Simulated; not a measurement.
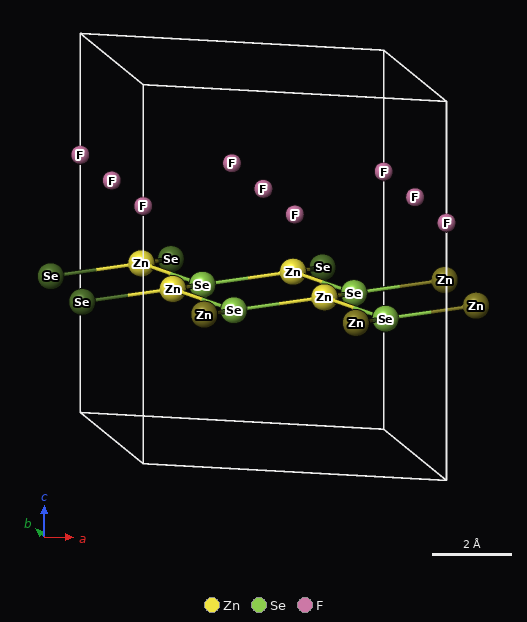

The input geometry (ball-and-stick view of the 2 × 2 repeat of the cell, with the vacuum cut short, seen slightly off an axis; neighbours outside the cell are drawn fainter). An atom can appear more than once, as a periodic image.

**Run report: ZnSeF, single-point calculation (part 1 of 3)**

- system: ZnSeF (slab, 3 atoms in the cell)
- method: DFT PBE+D3(BJ), scalar-relativistic, plane waves, PAW, PAW set soft_1, spin-polarised

Figures and captions count atoms from 1; the log counts them from 0 in places.

Input file
```yaml
crystal:
  lattice:
    - [4.065398675, 0.0, 0.0]
    - [-2.0326993375, 3.520738529, 0.0]
    - [0.0, 0.0, 17.5562477566]
  atoms:
    - { symbol: Zn, position: [0.3333333333, 0.6666666667, 0.2424349335] }
    - { symbol: Se, position: [0.6666666667, 0.3333333333, 0.2278391178] }
    - { symbol: F, position: [1.0, 1.0, 0.3848343821], spin: 1.0 }
basis:
  ecutwfc: 420
kpoints:
  mp_grid: { grid: [9, 9, 1] }
hamiltonian:
  xc: pbe
  pseudopotentials: { kind: paw, paw: { folder: soft_1 } }
  dispersion: d3bj
scf:
  occupations: { method: gaussian, width: 0.05 }
output:
  forces: true
  eigenvalues: true
  populations: true
magnetization:
  spin_polarized: true
efield:
  axis: 3
  dipole_correction: true
  ramp_width: 0.04
```

Hardware: 1 thread of AMD EPYC (Zen 5), 32 GiB of memory available, shared host.

Launch command:
```bash
dft run input.yaml --threads 1 --pin off --max-ram 3072MiB --backend cpu --events-out ev --progress --plain --runs-dir out
```

What the program printed
```
Engine: dft, x86_64-unknown-linux-gnu
Pseudopotentials: kind: paw
Pseudopotential: Zn, paw, valence charge 12, recommended cutoff 420 eV (normal), [file]
Pseudopotential: Se, paw, valence charge 16, recommended cutoff 420 eV (normal), [file]
Pseudopotential: F, paw, valence charge 7, recommended cutoff 420 eV (normal), [file]
Functional definition: PBE
  parameter kappa = 0.804
  parameter beta = 0.06672455060314922
  exchange = pbe_x(kappa = kappa, mu = beta*pi^2/3)
  correlation = pbe_c(beta = beta)
Crystal: 3 atoms, lattice volume = 251.286 Å³
Basis set: ecut = 420 eV, 4907 PW (Γ), exchange–correlation on 60×60×240 points (8 copies of the dense FFT grid, shifted against one another)
Bands: 22, of which v1, the nominal top of the filled ones, is band 18 counted from 1 (17 counted from 0)
Symmetry: 6 space group operations
k-points: 12 of 81 (time reversal used)
Non-local potential: Zn, projectors of the file, l = 0: 2, l = 1: 2, l = 2: 3, l = 3: 1
Non-local potential: Se, projectors of the file, l = 0: 2, l = 1: 2, l = 2: 3, l = 3: 1
Non-local potential: F, projectors of the file, l = 0: 2, l = 1: 2, l = 2: 1
PAW form: soft (Blöchl's): semilocal exchange-correlation on the pseudo side does not see the compensation charge
PAW one-centre angular grid: Zn, 590 points (default); XC on 64 Gauss nodes
PAW one-centre angular grid: Se, 590 points (default); XC on 64 Gauss nodes
PAW one-centre angular grid: F, 110 points (default); XC on 64 Gauss nodes
Starting moments: Σ|m| = 1 μB on 1 of 3 sites
Initial wavefunctions: pseudopotential atomic-orbital guess
Functional: x = pbe(κ = 0.804, μ = 0.2195149727645171), c = pbe(β = 0.06672455060314922)
```
